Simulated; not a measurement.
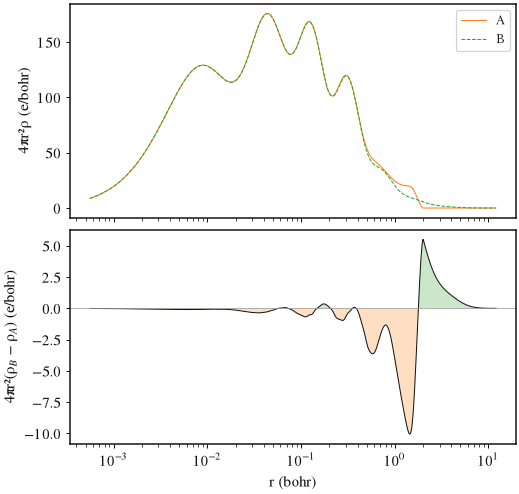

The neutral thorium atom in [Rn] 6d2 7s2 (high spin) was computed in two surroundings: the hard spherical wall at 12 bohr; the hard spherical wall at 2 bohr. Method: scalar-relativistic Kohn-Sham, LDA (Slater exchange, Perdew-Wang correlation), spin-polarised, spherical densities, finite nucleus; computed with the in-house radial solver.

The plot shows both radial densities and the radial density of run B less that of run A; on the logarithmic r axis, areas aren't charges.

> Assign A and B and describe the change of the density.

A is the hard spherical wall at 2 bohr; B is the hard spherical wall at 12 bohr. B holds 7.0 electrons more than A where the difference is positive (most at r = 2.0 bohr) and 7.0 electrons fewer where it is negative (most at r = 1.4 bohr), with no net change. The tighter surroundings push the outer density inwards. The energy of B less that of A is −1082 eV.

Two timed runs behind this took 0.31 s of wall time each, on one thread (processor not recorded).
